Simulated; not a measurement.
# ZrTeSe monolayer, Janus: the cell at rest, part 2 of 2

Aim: bring ZrTeSe monolayer, Janus to small forces and stress, as phonons need.

DFT PBE, scalar-relativistic, plane waves, PAW.

So far. Step 2 (Probe on a coarse mesh): The coarse mesh shows no gap.

## (4) Bringing the structure to rest (continued)

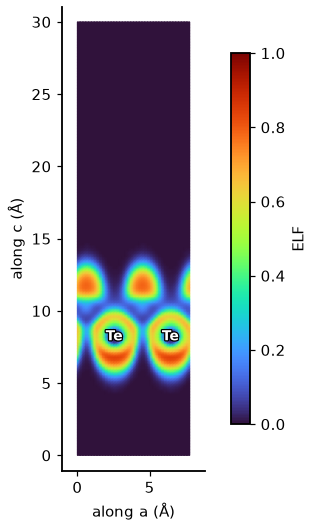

ELF in the ac plane at fractional y = 0.333, with atoms of Te within 0.2 Å of it. It is the smooth field of the valence electrons, not physical close to the nuclei.

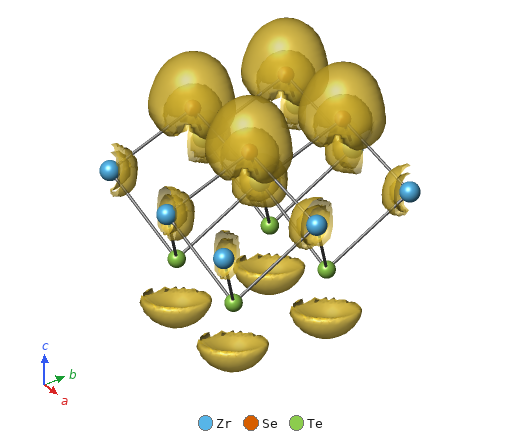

Surface of ELF = 0.77. 2×2×1 cells are drawn.

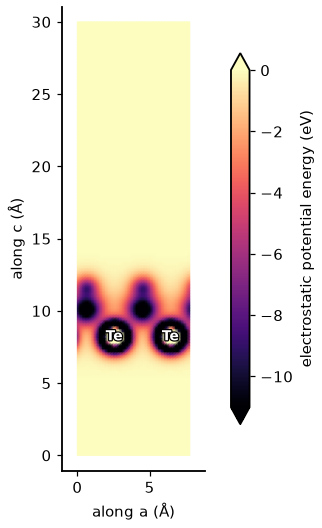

Electrostatic potential energy in the ac plane at fractional y = 0.333, with atoms of Te within 0.2 Å of it. With pseudopotentials it is smooth inside the atoms' cores, unlike the true potential.

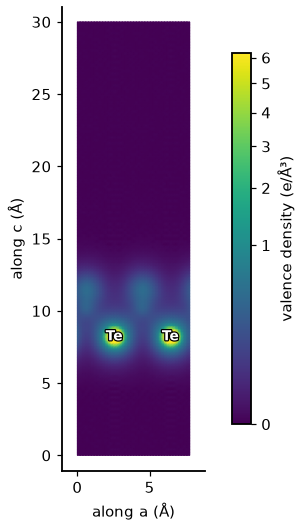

Valence density in the ac plane at fractional y = 0.333, with atoms of Te within 0.2 Å of it. It is the smooth field of the valence electrons, not physical close to the nuclei. The colour scale is stretched toward low values.

## (5) Relaxing to small forces for the phonons

Phonons need a cell at rest on their own settings, so the relaxation is repeated with tight tolerances on forces and stress on the k mesh and occupations of the first response run.

Input file input.yaml:

```yaml
crystal:
  lattice:
    - [3.8896743098, 0.0, 0.0]
    - [-1.9448371549, 3.3685567647, 0.0]
    - [0.0, 0.0, 30.0]
  atoms:
    - { symbol: Zr, position: [0.0, 0.0, 0.3367344689] }
    - { symbol: Se, position: [0.3333333333, 0.6666666667, 0.3860556761] }
    - { symbol: Te, position: [0.6666666667, 0.3333333333, 0.2738765216] }
  periodic: [true, true, false]
kpoints:
  mp_grid: { grid: [12, 12, 1] }
hamiltonian:
  xc: pbe
scf:
  occupations: { method: methfessel_paxton, width: 0.15 }
output:
  forces: true
  stress: true
  eigenvalues: true
  write_density: true
  write_potential: true
  elf: true
  volumetric_format: npy
relax:
  adjacent_minimum: "off"
  f_tol: 0.001
  max_steps: 60
  cell: { stress_2d_tol: 0.002 }
```

Launch:

```bash
$ dft run input.yaml --threads 8 --pin off --max-ram 14336MiB --backend cpu --events-out ev --progress --plain --runs-dir out
```

Numbers of over 12 decimals in the logs are rounded to 6 here.

The log of the run:

```text
[...]
Crystal: 3 atoms, lattice volume = 393.078 Å³
Basis set: ecut = 420 eV, 7805 PW (Γ), exchange–correlation on 54×54×432 points (8 copies of the dense FFT grid, shifted against one another)
Bands: 27, of which v1, the nominal top of the filled ones, is band 22 counted from 1 (21 counted from 0)
Symmetry: 6 space group operations
[...]
--- Relaxed structure (4 steps of the walk, 3 accepted, 1 SCFs on fresh bases) ---
[...]
cell:  # Å, volume = 393.2416 Å³
    - [3.890485, 0.0, 0]
    - [-1.945243, 3.369259, 0]
    - [0, 0, 30.0]
  atoms:
    - { symbol: Zr, position: [0, 0, 0.336733] }
    - { symbol: Se, position: [0.333333, 0.666667, 0.386033] }
    - { symbol: Te, position: [0.666667, 0.333333, 0.273901] }
[key lines of the parts left out:]
SCF converged after 8 iterations
Free energy (F): -16636.237777 eV
Fermi energy:    -4.900146 eV
P = ½ c Tr σ = 0.0001 N/m
```

The job ended after 14 s (8 threads of Arm Neoverse V2, shared host; peak memory 1 GiB).

Little changed from the start: no atom moved by 0.005 Å and no cell edge by 0.1 %.

Numbers from this step:

- area per atom: 4.369 Å²

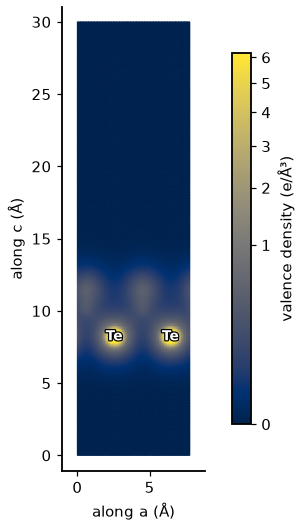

Valence density in the ac plane at fractional y = 0.333, with atoms of Te within 0.2 Å of it. It is the smooth field of the valence electrons, not physical close to the nuclei. The colour scale is stretched toward low values.

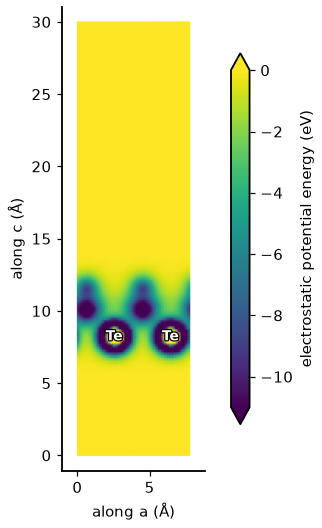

Electrostatic potential energy in the ac plane at fractional y = 0.333, with atoms of Te within 0.2 Å of it. With pseudopotentials it is smooth inside the atoms' cores, unlike the true potential.

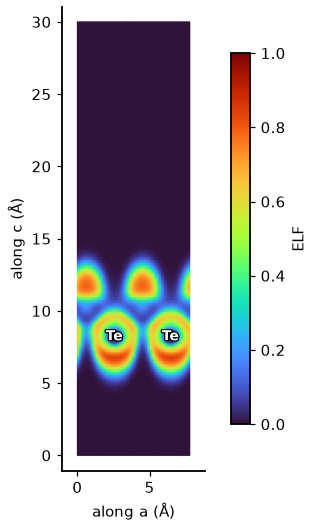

ELF in the ac plane at fractional y = 0.333, with atoms of Te within 0.2 Å of it. It is the smooth field of the valence electrons, not physical close to the nuclei.

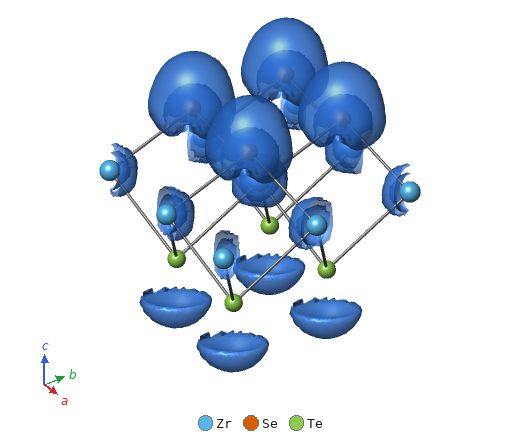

Surface of ELF = 0.77. 2×2×1 cells are drawn.

The largest force component left is 0.37 meV/Å, within the tolerances set.

## (6) Summary of results

* space group after relaxation (within 0.01 Å): P3m1
* lattice constant a: 3.890 Å
* lattice constant b: 3.890 Å
* area per atom: 4.37 Å²

In words: The largest force component left is 0.37 meV/Å, within the tolerances set. The relaxation keeps the symmetry of its start, so it says nothing on stability against lower symmetry. Spin-orbit coupling is left out, which can matter for the heavy elements here. The starting cell was built on a prototype and not taken from a measurement.

[Logs are printed without paths, hosts, clocks, repeated set-up lines and the standing remarks that a program may print on its own settings, such as how far it seeks lower states.]

[Hosts, paths, dates, database ids (printed as entryN), source tags and the programs' standing remarks are cut or masked in the printed files.]
